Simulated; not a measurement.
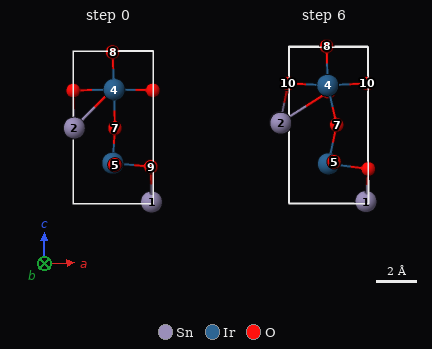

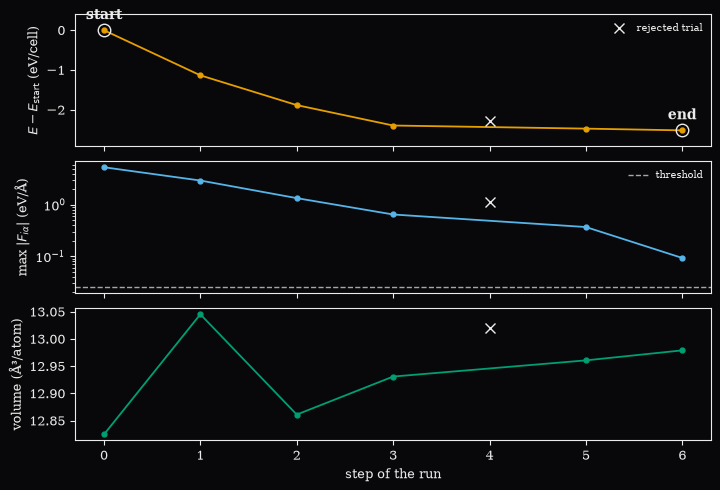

First and last geometry of a relaxation of a crystal of SnIrO₃ (a generated structure, set up in P1) (coarse preliminary run), with the history of the run. The picture is a ball-and-stick view of the cell of the calculation, seen along the b axis.

Theory: DFT PBE, scalar-relativistic, plane waves, PAW.

Input file:
```yaml
crystal:
  lattice:
    - [0.0048911424, 4.0612011071, 0.012990122]
    - [-0.0236289505, 0.012990122, 4.0554218448]
    - [7.7871003536, 0.0097822849, -0.0472579009]
  atoms:
    - { symbol: Sn, position: [-0.0188388214, -0.0470516493, 0.0108408528] }
    - { symbol: Sn, position: [0.0120387623, 0.0036649898, 0.4967267642] }
    - { symbol: Ir, position: [0.4945147476, 0.4714317226, 0.2656134815] }
    - { symbol: Ir, position: [0.5121483286, 0.5145406793, 0.7480848569] }
    - { symbol: O, position: [0.5199823851, 0.0181117016, 0.255234938] }
    - { symbol: O, position: [0.4954949301, -0.0450960621, 0.7524658096] }
    - { symbol: O, position: [0.5212998322, 0.4841321358, 0.4948097908] }
    - { symbol: O, position: [0.4916814651, 0.5207849865, -0.0073068422] }
    - { symbol: O, position: [-0.0259865068, 0.5586885844, 0.2414373633] }
    - { symbol: O, position: [-0.0023351229, 0.5207929113, 0.7420929852] }
basis:
  ecutwfc: 420
kpoints:
  mp_grid: { grid: [6, 6, 4] }
hamiltonian:
  xc: pbe
scf:
  occupations: { method: gaussian, width: 0.2 }
  lower_state_search: "off"
output:
  forces: true
  stress: true
  eigenvalues: true
relax:
  adjacent_minimum: "off"
  f_tol: 0.025
  max_steps: 60
  cell: { stress_tol: 0.25 }
```

Run as
```bash
dft run input.yaml --threads 1 --pin off --max-ram 2560MiB --backend cpu --events-out ev --progress --plain --runs-dir out
```

**Did the run converge, and what did it change?**

The run was cut off at its time limit before the relaxation converged, so the last structure is only a point on the way. The largest move relative to the cell is that of Sn2, 0.52 Å roughly along [−3 −1 1]. By element the largest moves are Sn 0.52 Å, O 0.37 Å, Ir 0.14 Å. The volume changes by +1.2 %, with a 4.061 → 4.033 Å (−0.7 %), b 4.056 → 4.027 Å (−0.7 %), c 7.787 → 7.991 Å (+2.6 %), α 90.7° → 89.7°, β 89.9° → 90.1°, γ 89.6° → 90.2°. Near-neighbour distances that change, for instance: Sn2–O6 2.898 → 2.217 Å, Sn2–O7 2.909 → 2.291 Å, Sn2–O7 (another image) 2.779 → 2.376 Å, Sn2–O5 2.748 → 2.373 Å. New bonds form: Sn2–O6 (2.90 → 2.22 Å), Sn2–O7 (2.91 → 2.29 Å). Among the angles between lasting bonds that change: O6–Ir4–O8 89.1° → 113.6°, Ir3–O7–Ir4 175.1° → 155.0°, Ir3–O8–Ir4 173.3° → 153.7°. The space group stays P1 (No. 1). Over 5 accepted moves (6 points after the start) the energy falls by 2.517 eV per cell of the calculation. Largest force component: 5.3 eV/Å at the start, 0.093 eV/Å at the end. Pressure: 7.74 GPa at the start and 0.04 GPa at the end. The line search rejected the trial step at point 4 of the run. Cost: 9.8 min on 1 thread of Arm Neoverse V1 (shared host), peak memory 0.65 GiB.
